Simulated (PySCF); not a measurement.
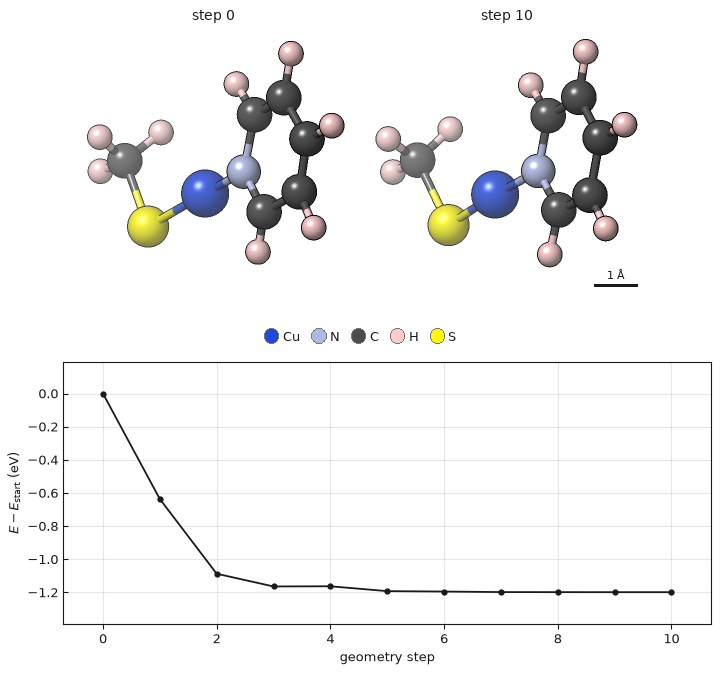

First and last geometry of a relaxation of C6H8CuNS, with the history of the run. The picture is a ball-and-stick view, seen from a free direction.

The start comes from GFN2-xTB. Its atoms were then displaced at random by about 0.03 Å.

The calculation used PBE0-D3(BJ)/def2-SVP geometry optimisation, gas phase in PySCF. 

What do the curves and the structures tell?

It converged. The largest move after the best rigid fit is that of the S atom, 0.20 Å. By element the largest moves are S 0.20 Å, H 0.12 Å, C 0.12 Å, Cu 0.09 Å, N 0.04 Å. Some distances before and after: Cu–S 2.258 → 2.135 Å, Cu–N 1.807 → 1.921 Å, C–H 0.984 → 1.093 Å, C–C 1.285 → 1.393 Å. Bond angles that change, for instance: N–C–C 116.2° → 122.5°, C–C–H 113.9° → 119.7°, C–C–C 124.3° → 118.9°. After 10 geometry steps the energy has fallen by 1.198 eV. The run took 3.1 min on 2 threads of Intel(R) Xeon(R) Platinum 8259CL CPU @ 2.50GHz, with other jobs on the host.

| step | E − E(0), eV |
| --- | --- |
| 0 | 0.0000 |
| 1 | -0.6361 |
| 2 | -1.0871 |
| 3 | -1.1639 |
| 4 | -1.1628 |
| 5 | -1.1920 |
| 6 | -1.1946 |
| 7 | -1.1978 |
| 8 | -1.1981 |
| 9 | -1.1984 |
| 10 | -1.1984 |
